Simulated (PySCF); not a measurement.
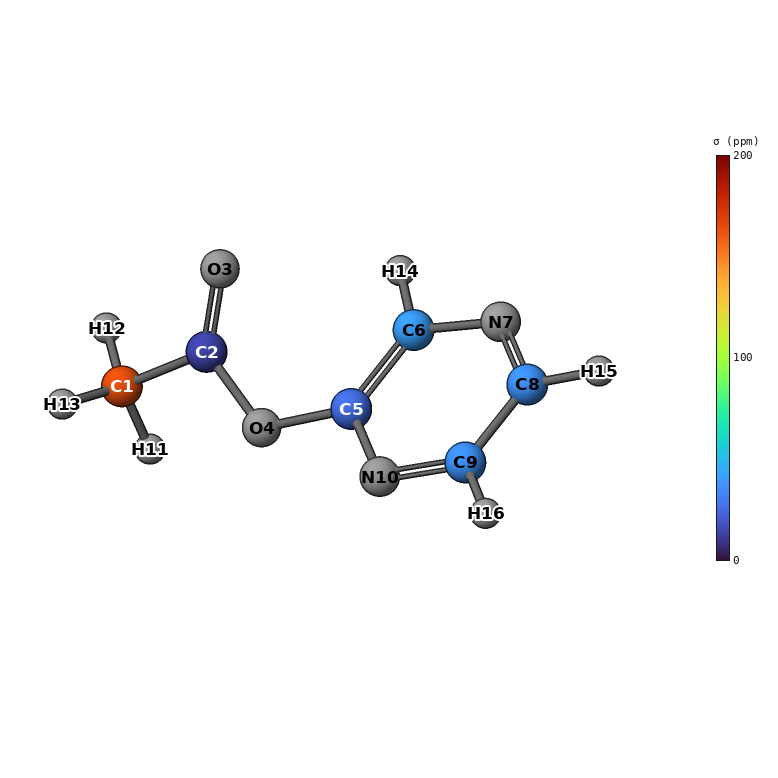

Atoms are coloured by their isotropic NMR shieldings (C only, the others grey). Geometry: a frame of a GFN2-xTB molecular-dynamics simulation, not a minimum. Method: GIAO PBE0/pcSseg-1 NMR shielding, non-relativistic, gas phase (PySCF 2.14.0).

Which C atom is the most shielded (lowest chemical shift)?

Answer. C1 (161.9 ppm).

Which C atom is the least shielded (highest chemical shift)?

Answer. C2 (15.3 ppm).

How wide is the range of C shifts?

Answer. 146.6 ppm.

Give the isotropic NMR shieldings of the C atoms atom by atom.

```tsv
atom	σ (ppm)
C1	161.9
C2	15.3
C5	28.1
C6	41.9
C8	39.0
C9	39.0
```

Cost: the PBE0/pcSseg-1 NMR shielding run behind this (16 atoms in its input) took 78 s of wall time on one thread (processor not recorded).
